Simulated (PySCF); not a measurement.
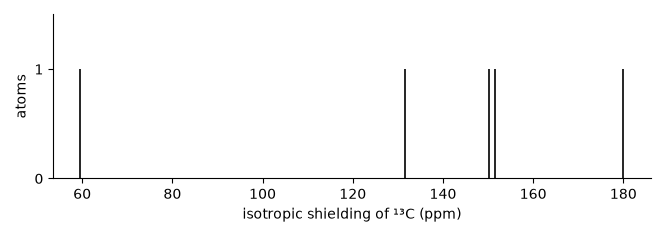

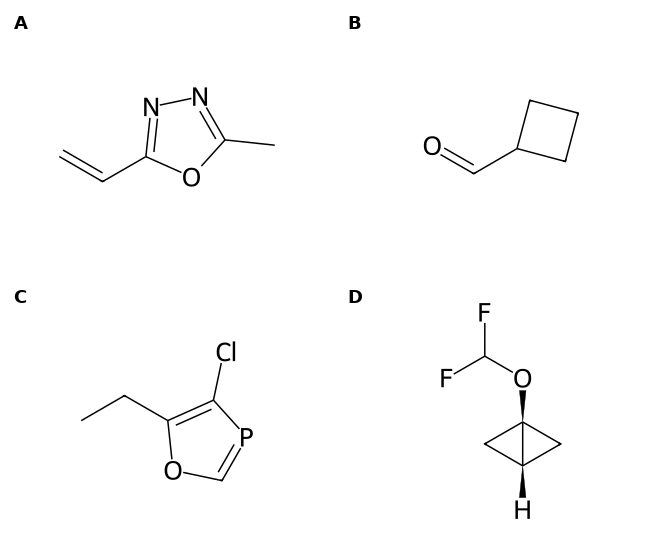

The sticks are computed shieldings of one of the molecules, for one fixed geometry (GFN2-xTB) with near-equal lines merged to their mean. Low shielding means a high chemical shift. Method: GIAO PBE0/pcSseg-1 NMR shielding, non-relativistic, gas phase (PySCF 2.14.0).

> Which molecule gives this pattern?

D, `FC(F)O[C@]12C[C@H]1C2`. Its 5 C atoms give lines at 59.6, 131.6, 150.2, 151.5, 180.0 ppm.

The geometry is semi-empirical. Around P such bond lengths and angles can be off by a tenth of an ångström or more and by several degrees, and values that hang on the shape move with them.

Timing: 4 timed runs behind this (PBE0/pcSseg-1 NMR shielding; inputs of 14 atoms) took 13 to 24 s of wall time each, on one thread (processor not recorded).
